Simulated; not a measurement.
# Nudged elastic band of Sr18Ga (part 2 of 2)

The same run, continued: Sr18Ga (slab, 19 atoms in the cell); DFT PBE, scalar-relativistic, plane waves, PAW, no spin polarisation; cutoff 420 eV, 2×2×1 k-mesh, Fermi–Dirac smearing of 0.05 eV. One setting was made poor on purpose. The input holds or restrains some coordinates. It belongs to a series of runs on one base structure; here: band between the two ends.

Geometry of the input (Å; fractional positions):
```
8.5984  0.0000  0.0000
6.4488  11.1697  0.0000
0.0000  0.0000  20.0206
Sr 0.1667  0.1111  0.0499
Sr 0.6667  0.1111  0.0499
Sr 0.1667  0.4444  0.0499
Sr 0.6667  0.4444  0.0499
Sr 0.1667  0.7778  0.0499
Sr 0.6667  0.7778  0.0499
Sr -0.1568  0.2197  0.2195
Sr 0.3502  0.2179  0.2209
Sr -0.1723  0.5571  0.2160
Sr 0.3344  0.5505  0.2237
Sr -0.1785  0.8856  0.2168
Sr 0.3296  0.8873  0.2187
Sr -0.0231  -0.0166  0.3783
Sr 0.4326  0.0170  0.4040
Sr 0.0094  0.3495  0.3797
Sr 0.5587  0.3145  0.4054
Sr -0.0063  0.6665  0.3873
Sr 0.4952  0.6669  0.3904
Ga 0.0025  0.1624  0.4709
```

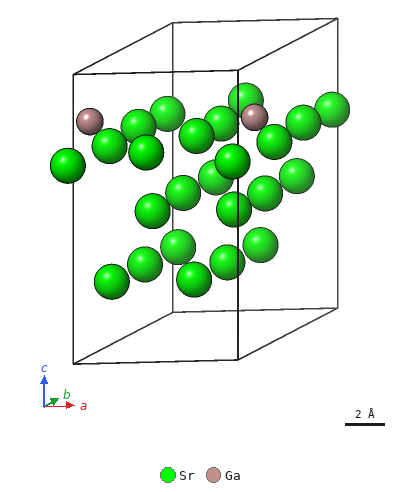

Figure 1. The structure as given in the input (spheres-only view of the cell of the calculation, with the vacuum cut short, seen slightly off an axis).

Output, continued:
```
  k-point 1: bands = ["-35.5880", "-35.5483", "-35.4821", "-35.4768", "-35.4691", "-35.4652", "-35.4623", "-35.4554", "-35.4380", "-35.3689", "-35.0876", "-35.0778", "-35.0761", "-35.0582", "-35.0360", "-35.0228", "-34.9513", "-34.9344", "-17.6148", "-17.5746", "-17.5544", "-17.5417", "-17.5244", "-17.5145", "-17.5100", "-17.5088", "-17.5025", "-17.4979", "-17.4921", "-17.4903", "-17.4890", "-17.4878", "-17.4765", "-17.4680", "-17.4619", "-17.4070", "-17.4033", "-17.3973", "-17.3916", "-17.3891", "-17.3878", "-17.3839", "-17.3780", "-17.3637", "-17.3553", "-17.3482", "-17.3281", "-17.2793", "-17.1254", "-17.1183", "-17.1117", "-17.0976", "-17.0841", "-17.0757", "-17.0686", "-17.0663", "-17.0553", "-17.0500", "-17.0374", "-17.0262", "-17.0231", "-17.0145", "-17.0007", "-16.9961", "-16.9847", "-16.9810", "-16.9721", "-16.9681", "-16.9559", "-16.9322", "-16.9160", "-16.8803", "-13.4377", "-13.4327", "-13.3496", "-13.3467", "-13.3246", "-4.0164", "-1.5545", "-1.5050", "-0.8626", "-0.6790", "0.1226", "0.2538", "0.2800", "0.3453", "0.4580", "0.4915", "0.6961", "0.7459", "0.8037", "0.8312", "0.8363", "0.8700", "1.2356", "1.4034", "1.4374", "1.5704", "1.6064", "1.6381", "1.6601", "1.7125", "1.7391", "1.8188", "1.8254", "1.8804", "1.9092", "1.9607", "2.0289", "2.0798", "2.0830", "2.0855", "2.1124", "2.1244", "2.2060", "2.3874"]
  k-point 2: bands = ["-35.5879", "-35.5483", "-35.4808", "-35.4781", "-35.4681", "-35.4648", "-35.4634", "-35.4556", "-35.4380", "-35.3689", "-35.0871", "-35.0780", "-35.0762", "-35.0584", "-35.0356", "-35.0231", "-34.9510", "-34.9346", "-17.6145", "-17.5742", "-17.5482", "-17.5302", "-17.5200", "-17.5154", "-17.5094", "-17.5038", "-17.4999", "-17.4990", "-17.4906", "-17.4879", "-17.4658", "-17.4630", "-17.4621", "-17.4435", "-17.4407", "-17.4292", "-17.4254", "-17.4215", "-17.4176", "-17.4078", "-17.4028", "-17.3773", "-17.3739", "-17.3681", "-17.3637", "-17.3514", "-17.3392", "-17.2791", "-17.1037", "-17.0957", "-17.0833", "-17.0816", "-17.0756", "-17.0733", "-17.0685", "-17.0680", "-17.0605", "-17.0575", "-17.0486", "-17.0469", "-17.0396", "-17.0381", "-17.0047", "-16.9985", "-16.9826", "-16.9803", "-16.9746", "-16.9654", "-16.9382", "-16.9302", "-16.9172", "-16.9110", "-13.4380", "-13.4326", "-13.3496", "-13.3467", "-13.3245", "-3.9937", "-1.1308", "-1.0825", "-0.7938", "-0.7658", "-0.4549", "-0.3478", "-0.1562", "-0.0142", "0.5311", "0.6545", "0.7773", "0.8128", "0.8345", "1.0065", "1.1899", "1.2547", "1.3595", "1.3749", "1.4429", "1.6347", "1.6807", "1.6972", "1.7287", "1.8085", "1.8223", "1.8848", "1.9044", "1.9429", "2.1041", "2.1807", "2.1839", "2.1995", "2.2153", "2.2286", "2.2646", "2.2726", "2.3059", "2.3102"]
  k-point 3: bands = ["-35.5879", "-35.5483", "-35.4808", "-35.4782", "-35.4679", "-35.4649", "-35.4634", "-35.4557", "-35.4380", "-35.3689", "-35.0871", "-35.0780", "-35.0761", "-35.0584", "-35.0356", "-35.0231", "-34.9510", "-34.9346", "-17.6145", "-17.5742", "-17.5476", "-17.5305", "-17.5207", "-17.5158", "-17.5076", "-17.5032", "-17.5006", "-17.4997", "-17.4912", "-17.4884", "-17.4653", "-17.4628", "-17.4618", "-17.4571", "-17.4541", "-17.4146", "-17.4132", "-17.4082", "-17.4073", "-17.4044", "-17.4026", "-17.3935", "-17.3883", "-17.3666", "-17.3621", "-17.3507", "-17.3391", "-17.2793", "-17.1053", "-17.0952", "-17.0895", "-17.0855", "-17.0810", "-17.0737", "-17.0679", "-17.0634", "-17.0591", "-17.0492", "-17.0479", "-17.0419", "-17.0359", "-17.0271", "-17.0161", "-17.0061", "-16.9837", "-16.9806", "-16.9728", "-16.9648", "-16.9383", "-16.9305", "-16.9173", "-16.9112", "-13.4380", "-13.4326", "-13.3496", "-13.3467", "-13.3245", "-3.9950", "-1.3107", "-1.2318", "-0.6246", "-0.4507", "-0.3345", "-0.2846", "0.2135", "0.2408", "0.2582", "0.3383", "0.4100", "0.5951", "0.6925", "0.8841", "1.0647", "1.3070", "1.4488", "1.5752", "1.6190", "1.6933", "1.7038", "1.7237", "1.7416", "1.7672", "1.8603", "1.8846", "1.9203", "1.9669", "1.9960", "2.0508", "2.0589", "2.0763", "2.1119", "2.1302", "2.2093", "2.2350", "2.2753", "2.3073"]
this run last wrote the band of iteration 3 to [file]
--- NEB band (5 images, 3 band iterations, 106 SCF iterations) ---
  forward barrier  = 0.112086 eV
  backward barrier = 0.112086 eV
  lagrangian_above_aufbau_ev (what the smearing adds, to first order; not taken off the barriers): saddle image -0.079538 eV, end points -0.100422 and -0.100422 eV
  climbing image's point = of an order that was not read
  energies are F+E_penalty+E_count in eV, relative to image 0
  image     s (Å)  Δ vs image 0  max|band force component| (eV/Å)
      0    0.0000      0.000000                                 —
      1    1.2510      0.073185                          2.323e-1
  *   2    2.5020      0.112086                          1.634e-1
      3    3.7532      0.109476                          2.523e-1
      4    5.0050     -0.000000                                 —
  climbing-image geometry (image 2):
  cell:  # Å, volume = 1922.8068 Å³
    - [8.598418, 0.0, 0.0]
    - [6.448814, 11.169673, 0.0]
    - [0.0, 0.0, 20.020579]
  atoms:
    - { symbol: Sr, position: [0.16666670000000006, 0.11111110000000002, 0.04994860000000001] }
    - { symbol: Sr, position: [0.6666667000000001, 0.11111110000000002, 0.04994860000000001] }
    - { symbol: Sr, position: [0.16666670000000006, 0.4444444000000001, 0.04994860000000001] }
    - { symbol: Sr, position: [0.6666667000000002, 0.4444444000000001, 0.04994860000000001] }
    - { symbol: Sr, position: [0.16666670000000006, 0.7777778000000001, 0.04994860000000001] }
    - { symbol: Sr, position: [0.6666667000000001, 0.7777778000000001, 0.04994860000000001] }
    - { symbol: Sr, position: [-0.16557202745790292, 0.22067309434878893, 0.2186935472970997] }
    - { symbol: Sr, position: [0.3334558571991266, 0.2233505783945528, 0.2174191279661324] }
    - { symbol: Sr, position: [-0.17154578553340818, 0.5521705155470997, 0.22204366650182855] }
    - { symbol: Sr, position: [0.3294028187467256, 0.5559141817897526, 0.22207339828750702] }
    - { symbol: Sr, position: [-0.1648955905389458, 0.8835027736794161, 0.21696255421424832] }
    - { symbol: Sr, position: [0.33473233761784715, 0.8874376959256481, 0.2178639958165181] }
    - { symbol: Sr, position: [-0.009746225505009889, -0.007897490428177976, 0.3815295392189226] }
    - { symbol: Sr, position: [0.5003773987869833, 0.0034354752471195825, 0.3811627036136309] }
    - { symbol: Sr, position: [0.010664896744518815, 0.3157047316219074, 0.3957801153196172] }
    - { symbol: Sr, position: [0.5016331695737669, 0.33579175092952673, 0.3912200413614219] }
    - { symbol: Sr, position: [-0.010959168715212297, 0.6618209481203573, 0.39140132767840136] }
    - { symbol: Sr, position: [0.48056453659294895, 0.6832375898112653, 0.39551694411673577] }
    - { symbol: Ga, position: [0.24923577187741522, -0.0055150766218113505, 0.4822887780522777] }
```

The last band as extended XYZ (Å, eV, eV/Å):
```
19
Lattice="8.5984 0.0000 0.0000 6.4488 11.1697 0.0000 0.0000 0.0000 20.0206" Properties=species:S:1:pos:R:3:forces:R:3 image=0 energy=-67574.56797
Sr    2.1496    1.2411    1.0000    0.0299   0.0071  -0.0114
Sr    6.4488    1.2411    1.0000    0.0435  -0.0034  -0.0082
Sr    4.2992    4.9643    1.0000    0.0033  -0.0191   0.0351
Sr    8.5984    4.9643    1.0000   -0.0332  -0.0070   0.0168
Sr    6.4488    8.6875    1.0000   -0.0101   0.0010   0.0329
Sr   10.7480    8.6875    1.0000   -0.0359   0.0153  -0.0689
Sr    0.0687    2.4535    4.3948   -0.0007   0.0017   0.0028
Sr    4.4167    2.4342    4.4216   -0.0012  -0.0003  -0.0007
Sr    2.1112    6.2223    4.3245   -0.0036   0.0000  -0.0020
Sr    6.4250    6.1488    4.4793   -0.0016  -0.0025   0.0012
Sr    4.1764    9.8920    4.3401    0.0078   0.0041   0.0025
Sr    8.5562    9.9109    4.3794   -0.0011   0.0008   0.0009
Sr   -0.3053   -0.1852    7.5740    0.0012   0.0059   0.0003
Sr    3.8289    0.1896    8.0873    0.0018   0.0013   0.0001
Sr    2.3341    3.9033    7.6015   -0.0059  -0.0076   0.0054
Sr    6.8325    3.5130    8.1155    0.0021  -0.0021  -0.0017
Sr    4.2443    7.4449    7.7549    0.0021   0.0017   0.0003
Sr    8.5584    7.4490    7.8155    0.0011   0.0010   0.0003
Ga    1.0691    1.8139    9.4280    0.0005   0.0021  -0.0057
19
Lattice="8.5984 0.0000 0.0000 6.4488 11.1697 0.0000 0.0000 0.0000 20.0206" Properties=species:S:1:pos:R:3:forces:R:3 image=1 energy=-67574.49479
Sr    2.1496    1.2411    1.0000    0.0233   0.0053  -0.0267
Sr    6.4488    1.2411    1.0000    0.0125  -0.0047   0.0055
Sr    4.2992    4.9643    1.0000   -0.0015   0.0104   0.0536
Sr    8.5984    4.9643    1.0000   -0.0258   0.0164   0.0265
Sr    6.4488    8.6875    1.0000    0.0081  -0.0139  -0.0014
Sr   10.7480    8.6875    1.0000   -0.0256  -0.0197  -0.0494
Sr    0.0246    2.4580    4.3741   -0.0163  -0.0016  -0.0223
Sr    4.3545    2.4551    4.4110    0.0016   0.0094   0.0129
Sr    2.0874    6.1765    4.4084    0.0088   0.0024   0.0114
Sr    6.4302    6.1616    4.4732    0.0165  -0.0040  -0.0122
Sr    4.2232    9.8586    4.3260    0.0038   0.0095   0.0051
Sr    8.5846    9.9040    4.3471   -0.0062  -0.0124  -0.0313
Sr   -0.1892   -0.1548    7.5377   -0.0839  -0.0547  -0.0830
Sr    4.1650   -0.0120    7.8312    0.0948  -0.0625  -0.0834
Sr    2.1822    3.6547    7.8262    0.0122   0.0506  -0.0344
Sr    6.6184    3.5854    7.9843   -0.0494  -0.0089  -0.0112
Sr    4.2433    7.3406    7.7665    0.0172   0.0000  -0.0019
Sr    8.5459    7.5222    7.8703    0.0019  -0.0151   0.0153
Ga    1.7473    1.0294    9.5241    0.0079   0.0937   0.2270
19
Lattice="8.5984 0.0000 0.0000 6.4488 11.1697 0.0000 0.0000 0.0000 20.0206" Properties=species:S:1:pos:R:3:forces:R:3 image=2 energy=-67574.45589
Sr    2.1496    1.2411    1.0000    0.0119  -0.0050  -0.0263
Sr    6.4488    1.2411    1.0000   -0.0002  -0.0060   0.0012
Sr    4.2992    4.9643    1.0000   -0.0058   0.0356   0.0239
Sr    8.5984    4.9643    1.0000   -0.0201   0.0230   0.0287
Sr    6.4488    8.6875    1.0000    0.0218  -0.0117  -0.0159
Sr   10.7480    8.6875    1.0000   -0.0110  -0.0247  -0.0114
Sr   -0.0006    2.4648    4.3784   -0.0145   0.0054  -0.0244
Sr    4.3075    2.4948    4.3529   -0.0020   0.0175   0.0090
Sr    2.0858    6.1676    4.4454    0.0064   0.0029   0.0291
Sr    6.4173    6.2094    4.4460    0.0114   0.0092  -0.0053
Sr    4.2797    9.8684    4.3437   -0.0169  -0.0055  -0.0294
Sr    8.6011    9.9124    4.3618   -0.0125  -0.0093  -0.0400
Sr   -0.1347   -0.0882    7.6384   -0.0629   0.0526  -0.1276
Sr    4.3246    0.0384    7.6311    0.0954  -0.0685  -0.1479
Sr    2.1276    3.5263    7.9237   -0.0069  -0.1736   0.1036
Sr    6.4787    3.7507    7.8325   -0.0410  -0.0012  -0.0292
Sr    4.1737    7.3923    7.8361    0.0477  -0.0059  -0.0144
Sr    8.5382    7.6315    7.9185    0.0081   0.1574   0.1132
Ga    2.1075   -0.0616    9.6557   -0.0088   0.0077   0.1631
19
Lattice="8.5984 0.0000 0.0000 6.4488 11.1697 0.0000 0.0000 0.0000 20.0206" Properties=species:S:1:pos:R:3:forces:R:3 image=3 energy=-67574.45850
Sr    2.1496    1.2411    1.0000   -0.0095  -0.0128  -0.0059
Sr    6.4488    1.2411    1.0000    0.0061  -0.0094  -0.0032
Sr    4.2992    4.9643    1.0000   -0.0084   0.0375  -0.0265
Sr    8.5984    4.9643    1.0000   -0.0229   0.0231   0.0461
Sr    6.4488    8.6875    1.0000    0.0375  -0.0077  -0.0218
Sr   10.7480    8.6875    1.0000    0.0024  -0.0078   0.0005
Sr   -0.0177    2.4642    4.4218   -0.0030   0.0014  -0.0030
Sr    4.2906    2.5202    4.3087   -0.0069  -0.0043   0.0162
Sr    2.1046    6.1880    4.4278    0.0070   0.0070   0.0198
Sr    6.3729    6.2291    4.4095    0.0021   0.0094  -0.0026
Sr    4.3490    9.8952    4.3644   -0.0074   0.0110  -0.0098
Sr    8.6200    9.9179    4.3690   -0.0144   0.0025  -0.0375
Sr    0.0765   -0.0495    7.8917   -0.0766   0.0542  -0.0784
Sr    4.3604    0.1083    7.5338    0.0818   0.0557  -0.1132
Sr    2.1348    3.6567    7.8655   -0.0076  -0.0055   0.0120
Sr    6.4157    3.7871    7.7652   -0.0200   0.0069  -0.0207
Sr    4.0033    7.5817    7.9934    0.0541  -0.0005   0.0024
Sr    8.4529    7.5144    7.7920   -0.0134  -0.0332  -0.0215
Ga    2.5280   -1.1017    9.5679   -0.0007  -0.1275   0.2472
19
Lattice="8.5984 0.0000 0.0000 6.4488 11.1697 0.0000 0.0000 0.0000 20.0206" Properties=species:S:1:pos:R:3:forces:R:3 image=4 energy=-67574.56797
Sr    2.1496    1.2411    1.0000   -0.0332  -0.0070   0.0168
Sr    6.4488    1.2411    1.0000    0.0033  -0.0191   0.0351
Sr    4.2992    4.9643    1.0000   -0.0359   0.0153  -0.0689
Sr    8.5984    4.9643    1.0000   -0.0101   0.0010   0.0329
Sr    6.4488    8.6875    1.0000    0.0435  -0.0034  -0.0082
Sr   10.7480    8.6875    1.0000    0.0299   0.0071  -0.0114
Sr   -0.0239    2.4255    4.4793   -0.0016  -0.0025   0.0012
Sr    4.2608    2.4990    4.3245   -0.0036   0.0000  -0.0020
Sr    2.1074    6.1877    4.3794   -0.0011   0.0008   0.0009
Sr    6.3260    6.1687    4.3401    0.0078   0.0041   0.0025
Sr    4.4167    9.8806    4.4216   -0.0012  -0.0003  -0.0007
Sr    8.6671    9.8999    4.3948   -0.0007   0.0017   0.0028
Sr    0.3837   -0.2103    8.1155    0.0021  -0.0021  -0.0017
Sr    4.4837    0.1801    7.6015   -0.0059  -0.0076   0.0054
Sr    2.1096    3.7258    7.8155    0.0011   0.0010   0.0003
Sr    6.3939    3.7216    7.7549    0.0021   0.0017   0.0003
Sr    3.8289    7.6360    8.0873    0.0018   0.0013   0.0001
Sr    8.2931    7.2613    7.5740    0.0012   0.0059   0.0003
Ga    3.2187   -1.9093    9.4280    0.0005   0.0021  -0.0056
```

Key numbers:

```tsv
quantity	value
outcome	converged under the restraints of the input
highest image above the start	0.112 eV
highest image above the end	0.112 eV
electrons treated	193
wall time	2.3 min (CPU time 7.1 min)
peak memory	5.8 GiB
```

Remarks:

A deliberately poor setting: loose force. Whether the highest image is a saddle point, and of what order, was not checked.

Hardware: 4 threads of Intel Xeon Platinum 8559C (Emerald Rapids). The host was shared, and the program was a development build.
